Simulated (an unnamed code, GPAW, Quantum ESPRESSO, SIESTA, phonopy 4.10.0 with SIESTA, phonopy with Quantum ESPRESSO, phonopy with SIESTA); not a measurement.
# KAl3 (Pm-3m): zone-centre modes from displaced atoms, part 2 of 2

Aim: the zone-centre modes of KAl3 (Pm-3m) from the forces on displaced atoms, in more than one program.

Quantum ESPRESSO 7.5; DFT LDA, scalar-relativistic, plane waves, JTH PAW pseudopotentials (first level; the others are named where they enter).

So far. Step 2 (A first look): No gap opens on this mesh, so smearing is kept; the start stands at -5.5 GPa. Step 5 (From forces to phonons, Quantum ESPRESSO LDA (own cell)): The lowest optical mode at Γ lies at 33 cm⁻¹.

The structure was built from a prototype and need not be the compound's stable phase.

### 7. Displaced cells, SIESTA LDA SZP (own cell)

Level of this step: DFT LDA, numerical atomic orbitals (SZP), PseudoDojo norm-conserving pseudopotentials converted to PSML (SIESTA).

Input file forces.py:

```python
import os
import numpy as np
from ase.io import read, write
from ase.units import Rydberg
from ase.calculators.siesta import Siesta
from ase.calculators.siesta.parameters import Species
from glob import glob

def calculator(label):
    return Siesta(label='siesta', directory=label, command='mpirun -n 4 siesta < PREFIX.fdf > PREFIX.out', xc='PW92', basis_set='SZP',
                  energy_shift=0.005 * Rydberg, mesh_cutoff=800 * Rydberg, spin='non-polarized', pseudo_path=os.path.abspath('pseudo'), symlink_pseudos=True,
                  species=[Species(symbol=e, basis_set='SZP', pseudopotential=e + '.psml') for e in ['K', 'Al']],
                  fdf_arguments={'kgrid.MonkhorstPack': ['10 0 0 0.0', '0 10 0 0.0', '0 0 10 0.0'], 'SCF.DM.Tolerance': 1e-6, 'MaxSCFIterations': 200, 'SCF.MustConverge': True,
                                 'ElectronicTemperature': '0.1 eV', 'SCF.Mixer.Weight': 0.2, 'SCF.Mixer.History': 8, 'Diag.ParallelOverK': True,
                                 'Grid.CellSampling': ['0.5 0.5 0.0', '0.5 0.0 0.5', '0.0 0.5 0.5']})

forces = []
for name in sorted(glob('POSCAR-*')):
    atoms = read(name, format='vasp')
    atoms.calc = calculator(name.replace('POSCAR', 'disp'))
    forces.append(atoms.get_forces())
    print(name, 'energy', round(atoms.get_potential_energy(), 6), 'eV  largest force', round(float(abs(forces[-1]).max()), 5), 'eV/A', flush=True)
np.save('forces.npy', np.array(forces))
```

Input file POSCAR:

```
K  Al
 1.0000000000000000
     4.5731716999999996    0.0000000000000000    0.0000000000000000
     0.0000000000000000    4.5731716999999996    0.0000000000000000
     0.0000000000000000    0.0000000000000000    4.5731716999999996
 K   Al 
   1   3
Direct
  0.0000000000000000  0.0000000000000000  0.0000000000000000
  0.0000000000000000  0.5000000000000000  0.5000000000000000
  0.5000000000000000  0.0000000000000000  0.5000000000000000
  0.5000000000000000  0.5000000000000000  0.0000000000000000
```

Input file displace.py:

```python
import phonopy
from phonopy.interface.calculator import read_crystal_structure, write_supercells_with_displacements

cell, info = read_crystal_structure('POSCAR', interface_mode='vasp')
ph = phonopy.Phonopy(cell, supercell_matrix=[1, 1, 1], primitive_matrix='P')
ph.generate_displacements(distance=0.03)
write_supercells_with_displacements('vasp', ph.supercell, ph.supercells_with_displacements)
ph.save('phonopy_disp.yaml')
print(len(ph.supercells_with_displacements), 'displaced supercells of', len(ph.supercell), 'atoms')
```

On the command line:

```console
> python displace.py
> python forces.py
```

Log:

```text
POSCAR-001 energy -1003.977703 eV  largest force 0.16081 eV/A
POSCAR-002 energy -1003.979586 eV  largest force 0.05775 eV/A
```

Worked out from the results:

```
net force left over, by displaced cell : 6.00e-5, 1.00e-5 eV/Å
```

The largest force components lie between 0.058 and 0.16 eV/Å.

### 8. From forces to phonons, SIESTA LDA SZP (own cell)

Input file phonons.py:

```python
import numpy as np
import phonopy

ph = phonopy.load('phonopy_disp.yaml', produce_fc=False, is_nac=False)
f = np.load('forces.npy')
ph.forces = f - f.mean(axis=1, keepdims=True)
ph.produce_force_constants()
ph.symmetrize_force_constants()
ph.run_qpoints([[0, 0, 0]])
print('THz', np.round(ph.qpoints.frequencies[0], 3))
ph.set_irreps([0, 0, 0], degeneracy_tolerance=0.05)
ph.show_irreps()
```

On the command line:

```console
> python phonons.py
```

Log:

```text
THz [-1.46  -1.46  -1.46  -0.    -0.     0.     4.754  4.754  4.754  7.63
  7.63   7.63 ]

-------------------------------
  Irreducible representations
-------------------------------
q-point: [0. 0. 0.]
Point group: m-3m
Point group at q-point: m-3m

Original rotation matrices:

     1         2         3         4         5         6
 --------  --------  --------  --------  --------  --------
  1  0  0  -1  0  0   0 -1  0   0  1  0  -1  0  0   1  0  0
  0  1  0   0 -1  0   1  0  0  -1  0  0   0 -1  0   0  1  0
  0  0  1   0  0 -1   0  0  1   0  0 -1   0  0  1   0  0 -1

     7         8         9        10        11        12
 --------  --------  --------  --------  --------  --------
  0  1  0   0 -1  0   1  0  0  -1  0  0   0 -1  0   0  1  0
 -1  0  0   1  0  0   0 -1  0   0  1  0  -1  0  0   1  0  0
  0  0  1   0  0 -1   0  0 -1   0  0  1   0  0 -1   0  0  1

    13        14        15        16        17        18
 --------  --------  --------  --------  --------  --------
 -1  0  0   1  0  0   0  1  0   0 -1  0   0  0  1   0  0 -1
  0  1  0   0 -1  0   1  0  0  -1  0  0   1  0  0  -1  0  0
  0  0 -1   0  0  1   0  0 -1   0  0  1   0  1  0   0 -1  0

    19        20        21        22        23        24
 --------  --------  --------  --------  --------  --------
  0  0  1   0  0 -1   0  0  1   0  0 -1   0  0  1   0  0 -1
  0 -1  0   0  1  0  -1  0  0   1  0  0   0  1  0   0 -1  0
  1  0  0  -1  0  0   0 -1  0   0  1  0  -1  0  0   1  0  0

    25        26        27        28        29        30
 --------  --------  --------  --------  --------  --------
  0  0 -1   0  0  1   0  0 -1   0  0  1   0  0 -1   0  0  1
  1  0  0  -1  0  0   0 -1  0   0  1  0  -1  0  0   1  0  0
  0 -1  0   0  1  0  -1  0  0   1  0  0   0  1  0   0 -1  0

    31        32        33        34        35        36
 --------  --------  --------  --------  --------  --------
  0  0 -1   0  0  1   0  1  0   0 -1  0   1  0  0  -1  0  0
[...]
37        38        39        40        41        42
 --------  --------  --------  --------  --------  --------
[...]
43        44        45        46        47        48
 --------  --------  --------  --------  --------  --------
[...]
Transformation matrix:

 1.000  0.000  0.000
 0.000  1.000  0.000
 0.000  0.000  1.000

Rotation matrices after transformation matrix:

     E         i        C4        S4       C4^2       sgh
 --------  --------  --------  --------  --------  --------
[...]
C4        S4       C4^2       sgh       C2        sgd
 --------  --------  --------  --------  --------  --------
[...]
C4^2       sgh       C2        sgd       C3        S6
 --------  --------  --------  --------  --------  --------
[...]
C2        sgd       C3        S6        C4        S4
 --------  --------  --------  --------  --------  --------
[...]
C3        S6        C2        sgd       C3        S6
 --------  --------  --------  --------  --------  --------
[...]
C4        S4        C3        S6        C4        S4
 --------  --------  --------  --------  --------  --------
[...]
0  1  0   0 -1  0   0  0  1   0  0 -1   0  0  1   0  0 -1
  1  0  0  -1  0  0   1  0  0  -1  0  0   0 -1  0   0  1  0

    C3        S6        C2        sgd       C3        S6
 --------  --------  --------  --------  --------  --------
  0 -1  0   0  1  0  -1  0  0   1  0  0   0 -1  0   0  1  0
  0  0  1   0  0 -1   0  0  1   0  0 -1   0  0 -1   0  0  1
 -1  0  0   1  0  0   0  1  0   0 -1  0   1  0  0  -1  0  0

    C2        sgd       C3        S6        C4        S4
 --------  --------  --------  --------  --------  --------
 -1  0  0   1  0  0   0  1  0   0 -1  0   1  0  0  -1  0  0
  0  0 -1   0  0  1   0  0 -1   0  0  1   0  0 -1   0  0  1
  0 -1  0   0  1  0  -1  0  0   1  0  0   0  1  0   0 -1  0

Character table:

  1 (  -1.460): T1u
    ( 3,   0.0) ( 3, 180.0) ( 1,   0.0) ( 1, 180.0) ( 1, 180.0) ( 1,   0.0)
    ( 1,   0.0) ( 1, 180.0) ( 1, 180.0) ( 1,   0.0) ( 1, 180.0) ( 1,   0.0)
    ( 1, 180.0) ( 1,   0.0) ( 1, 180.0) ( 1,   0.0) ( 0,   0.0) ( 0,   0.0)
    ( 1, 180.0) ( 1,   0.0) ( 0,   0.0) ( 0,   0.0) ( 1,   0.0) ( 1, 180.0)
    ( 0,   0.0) ( 0,   0.0) ( 1, 180.0) ( 1,   0.0) ( 0,   0.0) ( 0,   0.0)
    ( 1,   0.0) ( 1, 180.0) ( 0,   0.0) ( 0,   0.0) ( 1,   0.0) ( 1, 180.0)
    ( 0,   0.0) ( 0,   0.0) ( 1, 180.0) ( 1,   0.0) ( 0,   0.0) ( 0,   0.0)
    ( 1, 180.0) ( 1,   0.0) ( 0,   0.0) ( 0,   0.0) ( 1,   0.0) ( 1, 180.0)

  4 (  -0.000): T1u
    ( 3,   0.0) ( 3, 180.0) ( 1,   0.0) ( 1, 180.0) ( 1, 180.0) ( 1,   0.0)
    ( 1,   0.0) ( 1, 180.0) ( 1, 180.0) ( 1,   0.0) ( 1, 180.0) ( 1,   0.0)
    ( 1, 180.0) ( 1,   0.0) ( 1, 180.0) ( 1,   0.0) ( 0,   0.0) ( 0,   0.0)
    ( 1, 180.0) ( 1,   0.0) ( 0,   0.0) ( 0,   0.0) ( 1,   0.0) ( 1, 180.0)
    ( 0,   0.0) ( 0,   0.0) ( 1, 180.0) ( 1,   0.0) ( 0,   0.0) ( 0,   0.0)
    ( 1,   0.0) ( 1, 180.0) ( 0,   0.0) ( 0,   0.0) ( 1,   0.0) ( 1, 180.0)
    ( 0,   0.0) ( 0,   0.0) ( 1, 180.0) ( 1,   0.0) ( 0,   0.0) ( 0,   0.0)
    ( 1, 180.0) ( 1,   0.0) ( 0,   0.0) ( 0,   0.0) ( 1,   0.0) ( 1, 180.0)

  7 (   4.754): T2u
[...]
10 (   7.630): T1u
    ( 3,   0.0) ( 3, 180.0) ( 1,   0.0) ( 1, 180.0) ( 1, 180.0) ( 1,   0.0)
    ( 1,   0.0) ( 1, 180.0) ( 1, 180.0) ( 1,   0.0) ( 1, 180.0) ( 1,   0.0)
    ( 1, 180.0) ( 1,   0.0) ( 1, 180.0) ( 1,   0.0) ( 0,   0.0) ( 0,   0.0)
    ( 1, 180.0) ( 1,   0.0) ( 0,   0.0) ( 0,   0.0) ( 1,   0.0) ( 1, 180.0)
    ( 0,   0.0) ( 0,   0.0) ( 1, 180.0) ( 1,   0.0) ( 0,   0.0) ( 0,   0.0)
    ( 1,   0.0) ( 1, 180.0) ( 0,   0.0) ( 0,   0.0) ( 1,   0.0) ( 1, 180.0)
    ( 0,   0.0) ( 0,   0.0) ( 1, 180.0) ( 1,   0.0) ( 0,   0.0) ( 0,   0.0)
    ( 1, 180.0) ( 1,   0.0) ( 0,   0.0) ( 0,   0.0) ( 1,   0.0) ( 1, 180.0)
```

Numbers from this step:

| Property | Result |
| --- | --- |
| highest optical zone-centre mode (no LO-TO term) | 254.5 cm⁻¹ |
| lowest optical zone-centre mode | -48.7 cm⁻¹ |

No LO-TO term; unit eigenvectors of the mass-weighted matrix. Modes at Γ, with each element's share of the kinetic energy (negative means imaginary):

| mode | frequency (cm⁻¹) | symmetry | K % | Al % |
| --- | --- | --- | --- | --- |
| 1 | -48.7 | T1u | 10 | 90 |
| 2 | -48.7 | T1u | 10 | 90 |
| 3 | -48.7 | T1u | 10 | 90 |
| 4 | 0.0 | T1u | 33 | 67 |
| 5 | 0.0 | T1u | 33 | 67 |
| 6 | 0.0 | T1u | 33 | 67 |
| 7 | 158.6 | T2u | 0 | 100 |
| 8 | 158.6 | T2u | 0 | 100 |
| 9 | 158.6 | T2u | 0 | 100 |
| 10 | 254.5 | T1u | 58 | 42 |
| 11 | 254.5 | T1u | 58 | 42 |
| 12 | 254.5 | T1u | 58 | 42 |

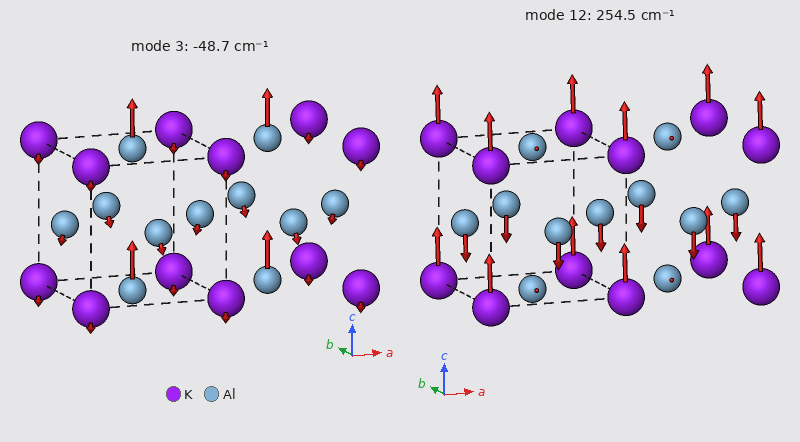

Displacement patterns of modes 3 and 12 at Γ; arrows are exaggerated. 2×1×1 cells are drawn. Some periodic images of atoms are drawn too.

The highest optical mode goes from 258 cm⁻¹ in the first level to 255 cm⁻¹, in a cell 11.5 % larger, which alone would push it that way. An imaginary mode of 49i cm⁻¹ appears.

### 9. Side by side: Quantum ESPRESSO LDA JTH PAW 40 (own cell) and SIESTA LDA SZP (own cell)

Both runs label their modes, so like is set beside like.

Numbers from this step:

| Quantity | Value |
| --- | --- |
| root-mean-square difference | 47.51 cm⁻¹ |
| largest difference | 81.94 cm⁻¹ |

Optical modes, paired by symmetry label. Frequencies side by side, by row:

| q (reciprocal lattice) | mode | Quantum ESPRESSO LDA JTH PAW 40 (own cell) (cm⁻¹) | SIESTA LDA SZP (own cell) (cm⁻¹) |
| --- | --- | --- | --- |
| 0 0 0 | 4 | 33.24 | -48.7 |
| 0 0 0 | 5 | 33.24 | -48.7 |
| 0 0 0 | 6 | 33.24 | -48.7 |
| 0 0 0 | 7 | 165.3 | 158.6 |
| 0 0 0 | 8 | 165.3 | 158.6 |
| 0 0 0 | 9 | 165.3 | 158.6 |
| 0 0 0 | 10 | 258 | 254.5 |
| 0 0 0 | 11 | 258 | 254.5 |
| 0 0 0 | 12 | 258 | 254.5 |

The largest difference on the solved modes is 81.9 cm⁻¹, 32 % of the first level's highest frequency, on a mode that goes from 33 to 49i cm⁻¹.

### 10. Displaced cells, GPAW LDA dzp

Atomic orbitals (dzp) on a grid make a smaller and less complete basis than plane waves.

This step: DFT LDA, scalar-relativistic, numerical atomic orbitals (dzp), GPAW PAW setups (GPAW 26.7.0).

Input file forces.py:

```python
import os
import numpy as np
from ase.io import read, write
from gpaw import GPAW, FermiDirac
from glob import glob
from ase.parallel import parprint, world

def calculator(label):
    return GPAW(mode='lcao', basis='dzp', h=0.14, xc='LDA', kpts={'size': (10, 10, 10), 'gamma': True},
                occupations=FermiDirac(0.1), convergence={'density': 1e-7}, maxiter=200, txt=label + '.txt')

forces = []
for name in sorted(glob('POSCAR-*')):
    atoms = read(name, format='vasp')
    atoms.calc = calculator(name.replace('POSCAR', 'disp'))
    forces.append(atoms.get_forces())
    parprint(name, 'energy', round(atoms.get_potential_energy(), 6), 'eV  largest force', round(float(abs(forces[-1]).max()), 5), 'eV/A', flush=True)
if world.rank == 0:
    np.save('forces.npy', np.array(forces))
```

Input file POSCAR:

```
K  Al
 1.0000000000000000
     4.4098975000000014    0.0000000000000000    0.0000000000000000
     0.0000000000000000    4.4098975000000014    0.0000000000000000
     0.0000000000000000    0.0000000000000000    4.4098975000000014
 K   Al 
   1   3
Direct
  0.0000000000000000  0.0000000000000000  0.0000000000000000
  0.0000000000000000  0.4999999999999999  0.4999999999999999
  0.4999999999999999  0.0000000000000000  0.4999999999999999
  0.4999999999999999  0.4999999999999999  0.0000000000000000
```

displace.py is that of step 7.

On the command line:

```console
> python displace.py
> mpirun -n 4 gpaw python forces.py
```

Log:

```text
POSCAR-001 energy -11.247888 eV  largest force 0.21324 eV/A
```

Hardware: 4 MPI ranks.

The run was cut off at its time limit.

The time allotted to this level ran out, so this level gives no phonons.

### 11. The ladder

Results are set side by side.

Optical modes at the zone centre, no LO-TO term. Levels:

| level | volume (Å³/atom) | highest (cm⁻¹) | median (cm⁻¹) | lowest optical (cm⁻¹) | imaginary modes |
| --- | --- | --- | --- | --- | --- |
| Quantum ESPRESSO LDA JTH PAW 40 (own cell) | 21.44 | 258 | 165.3 | 33.2 | 0 |
| SIESTA LDA SZP (own cell) | 23.91 | 254.5 | 158.6 | -48.7 | 3 |

The highest mode spans 254.5 to 258.0 cm⁻¹ over the rows.

### 12. Results

```json
{
 "space group after relaxation": "Pm-3m",
 "highest and lowest optical mode, Quantum ESPRESSO LDA JTH PAW 40 (own cell)": "258 and 33 cm⁻¹",
 "highest and lowest optical mode, SIESTA LDA SZP (own cell)": "254 and -49 cm⁻¹",
 "highest optical zone-centre mode (no LO-TO term) (first level)": "258.0 cm⁻¹"
}
```

With Quantum ESPRESSO LDA the optical modes of KAl3 at the zone centre run from 33 to 258 cm⁻¹, so it is stable at Γ. Each in its own relaxed cell, SIESTA LDA SZP misses Quantum ESPRESSO LDA JTH PAW 40 by 18 % of its highest frequency (root mean square). Imaginary modes count as negative numbers here; near zero a small change of the force constants moves a frequency far, so these shares overstate differences in soft modes and another measure could rank the levels otherwise. No phonons were obtained from GPAW LDA dzp. Only SIESTA LDA SZP (own cell) has imaginary modes at the zone centre. These are harmonic frequencies at zero temperature: anharmonic shifts and linewidths and thermal expansion are left out. In a metal the frequencies hang on the k mesh and the smearing, most of all near Kohn anomalies. The unnamed code's run uses PAW files made for PBE under another functional. The structure is a hypothetical one, built on a prototype. The electrons are smeared by 0.1 eV in the forces, which acts like an electron temperature; in a metal or semimetal, modes can move by several per cent with it and with the k mesh.

[Host names and launcher messages were left out of these logs when they were recorded.]

[Logs are printed without paths, hosts, clocks, repeated set-up lines and the standing remarks that a program may print on its own settings, such as how far it seeks lower states.]

[Hosts, paths, dates, database ids (printed as entryN), source tags and the programs' standing remarks are cut or masked in the printed files.]
